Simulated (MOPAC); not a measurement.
# CH8NSi2: geometry relaxation (part 1 of 2)

The run: geometry relaxation of CH8NSi2, multiplicity 2. Method and program: PM6, unrestricted (MOPAC 23.2.5).

The atoms were displaced at random from an optimised geometry.

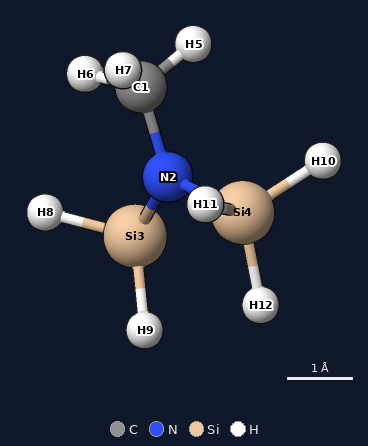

Fig. 1: The input geometry (ball-and-stick view, seen at a tilt; atoms are numbered from 1 in the order of the input). Bond lengths as drawn: C–H 1.07 to 1.10 Å, C–N 1.46 Å, H–Si 1.47 to 1.51 Å and N–Si 1.71 to 1.73 Å.

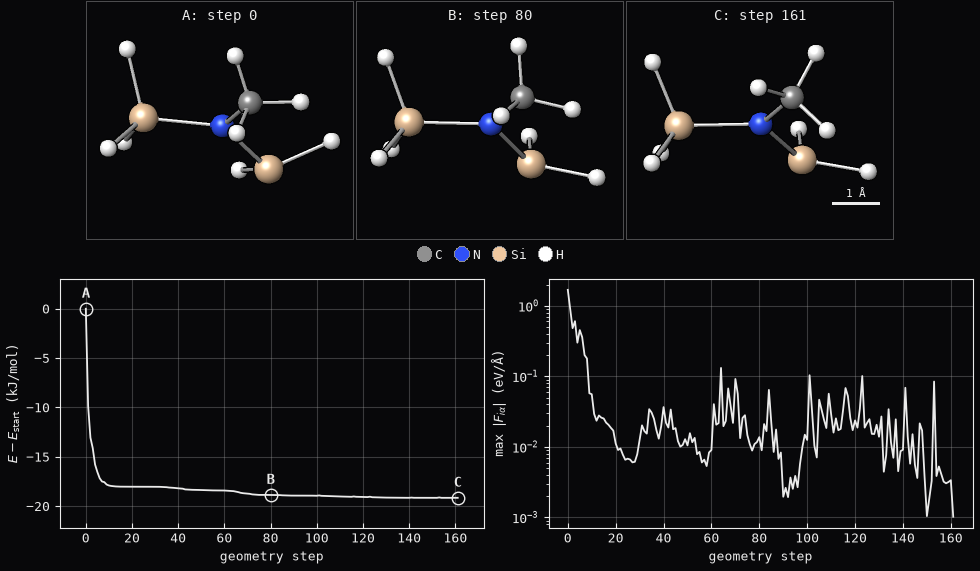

Fig. 2: Frames of the relaxation (ball-and-stick view, seen at an oblique angle) above the curves, on which the letters mark them (steps are counted from 0).

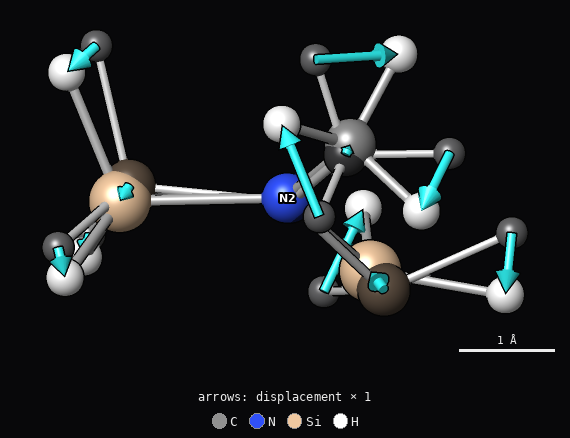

Fig. 3: Start (faint) and end (solid) with the displacements as teal arrows, at true length (ball-and-stick view, seen at an oblique angle). The two geometries are laid on each other by the best rigid fit. After 161 geometry steps the energy has fallen by 19.2 kJ/mol. Largest force component: 1.7 eV/Å at the start, 0.001 eV/Å at the end. The largest move after the best rigid fit is that of H5, 1.05 Å. By element the largest moves are H 1.05 Å, Si 0.34 Å, C 0.12 Å, N 0.05 Å. Among the contacts that change: N2–Si4 1.712 → 1.762 Å, Si4–H11 1.514 → 1.473 Å, C1–H7 1.074 → 1.106 Å, C1–N2 1.459 → 1.489 Å. Among the angles that change: N2–Si3–H9 109.2° → 116.5°, Si3–N2–Si4 123.6° → 117.0°, N2–Si3–H8 108.3° → 112.6°. (Atoms are counted from 1 in the order of the input.)

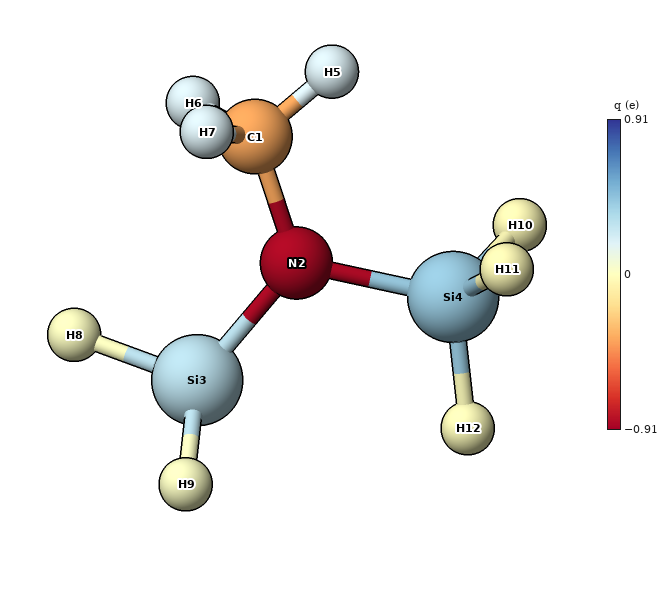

Fig. 4: Mulliken charges, as the colour of each atom (ball-and-stick view, seen on its broad side; atoms are numbered from 1 in the order of the input). By element: C −0.37, N −0.86, Si +0.30 to +0.41 and H −0.02 to +0.18 e.

These pictures come from the run below.

## The input (ch8nsi2.mop)
```
CYCLES=300 EF MULLIK PRECISE DISP UHF GNORM=0.02 PM6 AUX(PRECISION=6) T=10M THREADS=1
optimise of CH8NSi2
CN([SiH2])[SiH3]
C     -0.507701     1.346438    -0.231291
N     -0.104674    -0.006213     0.139201
Si    -0.688259    -0.675167     1.621199
Si     0.724834    -0.917225    -1.049498
H     -1.331903     1.314306    -0.955867
H     -0.860337     1.903656     0.642838
H      0.304481     1.906889    -0.654068
H     -0.677988     0.386370     2.645126
H      0.168990    -1.838792     2.007714
H     -0.051231    -1.046880    -2.301776
H      2.015804    -0.205603    -1.392750
H      1.090338    -2.240369    -0.500986
```

Run as:
```bash
mopac ch8nsi2.mop
```

## Log
```
MOPAC v23.2.5
PM6 CALCULATION RESULTS

 *  PM6        - The PM6 Hamiltonian to be used
 *  UHF        - UNRESTRICTED HARTREE-FOCK CALCULATION
 *  PRECISE    - TIGHTER CRITERIA TO BE USED
 *  EF         - USE EF ROUTINE FOR MINIMUM SEARCH
 *  THREADS=1  - MULTI-THREADING NOT USED
 *  CYCLES=    - DO A MAXIMUM OF 300 STEPS
 *  GNORM      - EXIT WHEN GRADIENT NORM DROPS BELOW 0.020
 *  AUX        - OUTPUT AUXILIARY INFORMATION
 *  DISP       - PRINT DISPERSION AND HYDROGEN BOND ENERGIES
 *  MULLIK     - THE MULLIKEN ANALYSIS TO BE PERFORMED
CYCLES=300 EF MULLIK PRECISE DISP UHF GNORM=0.02 PM6 AUX(PRECISION=6) T=10M THREADS=1
 optimise of CH8NSi2
 CN([SiH2])[SiH3]
   ATOM   CHEMICAL          X               Y               Z
  NUMBER   SYMBOL      (ANGSTROMS)     (ANGSTROMS)     (ANGSTROMS)

     1       C         -0.50770100  *   1.34643800  *  -0.23129100  *
     2       N         -0.10467400  *  -0.00621300  *   0.13920100  *
     3      Si         -0.68825900  *  -0.67516700  *   1.62119900  *
     4      Si          0.72483400  *  -0.91722500  *  -1.04949800  *
     5       H         -1.33190300  *   1.31430600  *  -0.95586700  *
     6       H         -0.86033700  *   1.90365600  *   0.64283800  *
     7       H          0.30448100  *   1.90688900  *  -0.65406800  *
     8       H         -0.67798800  *   0.38637000  *   2.64512600  *
     9       H          0.16899000  *  -1.83879200  *   2.00771400  *
    10       H         -0.05123100  *  -1.04688000  *  -2.30177600  *
    11       H          2.01580400  *  -0.20560300  *  -1.39275000  *
    12       H          1.09033800  *  -2.24036900  *  -0.50098600  *

          CARTESIAN COORDINATES

    NO.       ATOM           X           Y           Z

     1         C         -0.5077      1.3464     -0.2313
     2         N         -0.1047     -0.0062      0.1392
     3        Si         -0.6883     -0.6752      1.6212
     4        Si          0.7248     -0.9172     -1.0495
     5         H         -1.3319      1.3143     -0.9559
     6         H         -0.8603      1.9037      0.6428
     7         H          0.3045      1.9069     -0.6541
     8         H         -0.6780      0.3864      2.6451
     9         H          0.1690     -1.8388      2.0077
    10         H         -0.0512     -1.0469     -2.3018
    11         H          2.0158     -0.2056     -1.3927
    12         H          1.0903     -2.2404     -0.5010

           Empirical Formula: C H8 N Si2  =    12 atoms

      MOLECULAR POINT GROUP   :   C1

          UHF CALCULATION, NO. OF ALPHA ELECTRONS =   13
                           NO. OF BETA  ELECTRONS =   12

          Geometry optimization using EF

          DIAGONAL MATRIX USED AS START HESSIAN

 CYCLE:     1 TIME:   0.023 TIME LEFT: 10.00M  GRAD.:    72.427 HEAT:  21.06535
 CYCLE:     2 TIME:   0.016 TIME LEFT: 10.00M  GRAD.:    37.298 HEAT:  18.70843
 CYCLE:     3 TIME:   0.023 TIME LEFT: 10.00M  GRAD.:    24.896 HEAT:  17.94366
 CYCLE:     4 TIME:   0.023 TIME LEFT: 10.00M  GRAD.:    24.158 HEAT:  17.69142
 CYCLE:     5 TIME:   0.008 TIME LEFT: 10.00M  GRAD.:    14.788 HEAT:  17.29526
 CYCLE:     6 TIME:   0.008 TIME LEFT: 10.00M  GRAD.:    18.975 HEAT:  17.11371
 CYCLE:     7 TIME:   0.016 TIME LEFT: 10.00M  GRAD.:    13.781 HEAT:  16.96264
 CYCLE:     8 TIME:   0.016 TIME LEFT: 10.00M  GRAD.:     8.593 HEAT:  16.88387
 CYCLE:     9 TIME:   0.016 TIME LEFT: 10.00M  GRAD.:     9.966 HEAT:  16.86832
 CYCLE:    10 TIME:   0.008 TIME LEFT: 10.00M  GRAD.:     4.225 HEAT:  16.81024
[... 142 lines of further cycles ...]
 CYCLE:   153 TIME:   0.008 TIME LEFT:  9.97M  GRAD.:     0.138 HEAT:  16.48818
 CYCLE:   154 TIME:   0.016 TIME LEFT:  9.97M  GRAD.:     3.369 HEAT:  16.49742
 CYCLE:   155 TIME:   0.008 TIME LEFT:  9.97M  GRAD.:     0.168 HEAT:  16.48818
 CYCLE:   156 TIME:   0.016 TIME LEFT:  9.97M  GRAD.:     0.238 HEAT:  16.48819
 CYCLE:   157 TIME:   0.008 TIME LEFT:  9.97M  GRAD.:     0.184 HEAT:  16.48821
 CYCLE:   158 TIME:   0.008 TIME LEFT:  9.97M  GRAD.:     0.146 HEAT:  16.48821
 CYCLE:   159 TIME:   0.016 TIME LEFT:  9.97M  GRAD.:     0.111 HEAT:  16.48819
 CYCLE:   160 TIME:   0.008 TIME LEFT:  9.97M  GRAD.:     0.163 HEAT:  16.48828
 CYCLE:   161 TIME:   0.008 TIME LEFT:  9.97M  GRAD.:     0.178 HEAT:  16.48830
 CYCLE:   162 TIME:   0.008 TIME LEFT:  9.97M  GRAD.:     0.055 HEAT:  16.48827

 HEAT OF FORMATION IS ESSENTIALLY STATIONARY

 -------------------------------------------------------------------------------
 CYCLES=300 EF MULLIK PRECISE DISP UHF GNORM=0.02 PM6 AUX(PRECISION=6) T=10M THREADS=1
 optimise of CH8NSi2
 CN([SiH2])[SiH3]

     GEOMETRY OPTIMISED USING EIGENVECTOR FOLLOWING (EF).
     SCF FIELD WAS ACHIEVED

                              PM6 CALCULATION

          FINAL HEAT OF FORMATION =         16.48827 KCAL/MOL =      68.98693 KJ/MOL

          TOTAL ENERGY            =     -12822.47746 KCAL/MOL = ELECTRONIC ENERGY + CORE-CORE REPULSION
          ENERGY OF ATOMS         =      12839.44847 KCAL/MOL
                              SUM =         16.97102 KCAL/MOL
          DISPERSION ENERGY       =          0.00000 KCAL/MOL
          MM CORRECTION FOR >N-   =         -0.48275 KCAL/MOL
                              SUM =         16.48827 KCAL/MOL = FINAL HEAT OF FORMATION

          TOTAL ENERGY            =       -556.03525 EV
          ELECTRONIC ENERGY       =      -1970.76905 EV
          CORE-CORE REPULSION     =       1414.73381 EV
          COSMO AREA              =        143.62 SQUARE ANGSTROMS
          COSMO VOLUME            =        142.31 CUBIC ANGSTROMS

          GRADIENT NORM           =          0.05460          =       0.01576 PER ATOM
          IONIZATION POTENTIAL    =          6.811028 EV
          ALPHA SOMO LUMO (EV)    =         -6.811 -0.150
          BETA  SOMO LUMO (EV)    =         -9.734 -0.805
          NO. OF ALPHA ELECTRONS  =         13
          NO. OF BETA  ELECTRONS  =         12
          MOLECULAR WEIGHT        =         90.2519         POINT GROUP:  C1

          MOLECULAR DIMENSIONS (Angstroms)

            Atom       Atom       Distance
            H    11    H     8     5.27232
            H     9    H     5     4.36622
            H     7    H    10     3.63924

          SCF CALCULATIONS        =        171

          WALL-CLOCK TIME         =      1.961 SECONDS
          COMPUTATION TIME        =      1.778 SECONDS

   ATOM   CHEMICAL          X               Y               Z
  NUMBER   SYMBOL      (ANGSTROMS)     (ANGSTROMS)     (ANGSTROMS)

     1       C         -0.45919308  *   1.43776460  *  -0.19243552  *
     2       N         -0.10572333  *   0.02553494  *   0.11997572  *
     3      Si         -0.48927658  *  -0.74296022  *   1.65195786  *
     4      Si          0.61014261  *  -0.99082069  *  -1.12821819  *
     5       H         -0.36266831  *   1.66075761  *  -1.27280181  *
     6       H         -1.50578163  *   1.66400839  *   0.08614681  *
     7       H          0.20483893  *   2.13785644  *   0.34856508  *
     8       H         -1.40808030  *   0.06884459  *   2.48220343  *
     9       H          0.65910979  *  -1.17257024  *   2.47946603  *
    10       H         -0.28734313  *  -1.13217857  *  -2.28697048  *
    11       H          1.87377982  *  -0.41281953  *  -1.61594009  *
    12       H          0.87580477  *  -2.32158134  *  -0.53972449  *

                             CARTESIAN COORDINATES

   1    C       -0.459193076     1.437764599    -0.192435521
   2    N       -0.105723335     0.025534943     0.119975720
   3   Si       -0.489276577    -0.742960218     1.651957857
   4   Si        0.610142613    -0.990820693    -1.128218189
   5    H       -0.362668315     1.660757615    -1.272801814
   6    H       -1.505781631     1.664008393     0.086146813
   7    H        0.204838926     2.137856442     0.348565078
   8    H       -1.408080297     0.068844594     2.482203427
   9    H        0.659109787    -1.172570240     2.479466028
  10    H       -0.287343133    -1.132178566    -2.286970481
  11    H        1.873779816    -0.412819527    -1.615940087
  12    H        0.875804771    -2.321581337    -0.539724487

           Empirical Formula: C H8 N Si2  =    12 atoms

      MOLECULAR POINT GROUP   :   C1

          ALPHA EIGENVALUES
 -30.49677 -23.74954 -18.78483 -17.57230 -15.09003 -14.70172 -14.36661 -11.78615
 -11.53731 -11.41041 -11.06592  -9.90705  -6.81103  -0.15045   0.27413   0.95418
   1.13231   1.17347   1.27336   1.49449   1.85427   2.13255   2.32674   2.87916
   3.68780   4.20980   4.60693   4.78042   4.84174   4.88736   5.28018   5.30497
   5.41729   5.99407

           BETA EIGENVALUES
 -30.38658 -23.67477 -18.66758 -17.28371 -15.03770 -14.62129 -14.20625 -11.62265
 -11.44407 -11.33359 -10.93396  -9.73386  -0.80482   0.11554   0.39680   1.09318
   1.14283   1.20361   1.36283   1.68024   1.92712   2.19688   2.44149   2.99562
   3.85576   4.37244   4.75489   4.83774   4.87876   4.95373   5.30654   5.36263
   5.47813   6.02415

              NET ATOMIC CHARGES AND DIPOLE CONTRIBUTIONS

  ATOM NO.   TYPE          CHARGE      No. of ELECS.   s-Pop       p-Pop       d-Pop
    1          C          -0.255707        4.2557     1.07760     3.17811
    2          N          -0.589339        5.5893     1.54268     4.04665
    3         Si           0.173067        3.8269     1.33866     1.86719     0.62107
    4         Si           0.247345        3.7527     1.17167     1.80375     0.77724
    5          H           0.145704        0.8543     0.85430
    6          H           0.145623        0.8544     0.85438
    7          H           0.141623        0.8584     0.85838
    8          H           0.006169        0.9938     0.99383
    9          H           0.015812        0.9842     0.98419
   10          H          -0.013394        1.0134     1.01339
   11          H          -0.014296        1.0143     1.01430
   12          H          -0.002609        1.0026     1.00261
 DIPOLE           X         Y         Z       TOTAL
 POINT-CHG.    -0.099     0.191    -0.137     0.255
 HYBRID        -0.052     1.476    -0.022     1.477
 SUM           -0.151     1.667    -0.159     1.681

          ATOMIC ORBITAL ELECTRON POPULATIONS

     Atom    s        px        py        pz      x^2-y^2     xz        z^2       yz        xy
    1  C   1.07760   1.13870   0.89465   1.14476
    2  N   1.54268   1.54991   1.15055   1.34620
    3 Si   1.33866   0.68676   0.62311   0.55733   0.04039   0.21674   0.12174   0.13358   0.10861
    4 Si   1.17167   0.65553   0.58885   0.55937   0.17431   0.23750   0.11524   0.14860   0.10159
    5  H   0.85430
    6  H   0.85438
    7  H   0.85838
    8  H   0.99383
    9  H   0.98419
   10  H   1.01339
   11  H   1.01430
   12  H   1.00261

                    (SZ)    =    0.500000
                    (S**2)  =    0.752491

          ATOMIC ORBITAL SPIN POPULATIONS

    Atom   Total    s     px     py     pz   x^2-y^2  xz     z^2    yz     xy
         Atomic
    1  C  0.0138  0.002 -0.001  0.010  0.002
    2  N  0.0612  0.017  0.035  0.010  0.000
    3 Si  0.8324  0.180  0.089  0.326  0.105  0.016  0.002  0.050  0.007  0.057
    4 Si  0.0028 -0.000 -0.001  0.006  0.000 -0.001 -0.001  0.000 -0.001  0.002
    5  H  0.0003  0.000
    6  H -0.0001 -0.000
    7  H  0.0005  0.000
    8  H  0.0334  0.033
    9  H  0.0533  0.053
   10  H -0.0012 -0.001
   11  H -0.0000 -0.000
   12  H  0.0036  0.004

           MULLIKEN POPULATION ANALYSIS

        MULLIKEN POPULATIONS AND CHARGES

      NO.  ATOM   POPULATION      CHARGE
        1    C     4.370234     -0.370234
        2    N     5.862611     -0.862611
        3   Si     3.698359      0.301641
        4   Si     3.585286      0.414714
        5    H     0.819272      0.180728
        6    H     0.815374      0.184626
        7    H     0.818073      0.181927
        8    H     0.991629      0.008371
        9    H     0.982418      0.017582
       10    H     1.021927     -0.021927
       11    H     1.022977     -0.022977
       12    H     1.011840     -0.011840

          Chemical-Potential Equalization

          Energy                    =                  NaN   kcal/mol
          Pot(1)                    =                  NaN   eV
          Dipole correction(1)      =                  NaN   au

 *                    *
 * JOB ENDED NORMALLY *
 *                    *

 TOTAL JOB TIME:             1.96 SECONDS

 == MOPAC DONE ==
```

## Trajectory as extended XYZ (Å, eV, eV/Å), 18 of the 162 frames kept, from step=0 to step=161
```
12
Properties=species:S:1:pos:R:3:forces:R:3 step=0 energy=0.91348
C    -0.5077    1.3464   -0.2313   -0.7613   0.6297  -0.0303
N    -0.1047   -0.0062    0.1392   -0.1889  -0.3801   0.2627
Si   -0.6883   -0.6752    1.6212    0.1112  -0.5398   1.0547
Si    0.7248   -0.9172   -1.0495    1.6856  -0.6038  -1.3771
H    -1.3319    1.3143   -0.9559   -0.3354   0.1974  -0.2919
H    -0.8603    1.9037    0.6428   -0.1856   0.4242   0.2833
H     0.3045    1.9069   -0.6541    0.6960   0.6054  -0.3920
H    -0.6780    0.3864    2.6451   -0.1365  -0.0595   0.2413
H     0.1690   -1.8388    2.0077   -0.2448   0.0904   0.1038
H    -0.0512   -1.0469   -2.3018    0.0196  -0.0474   0.1326
H     2.0158   -0.2056   -1.3927   -0.5387  -0.2985   0.0759
H     1.0903   -2.2404   -0.5010   -0.1211  -0.0182  -0.0631
```
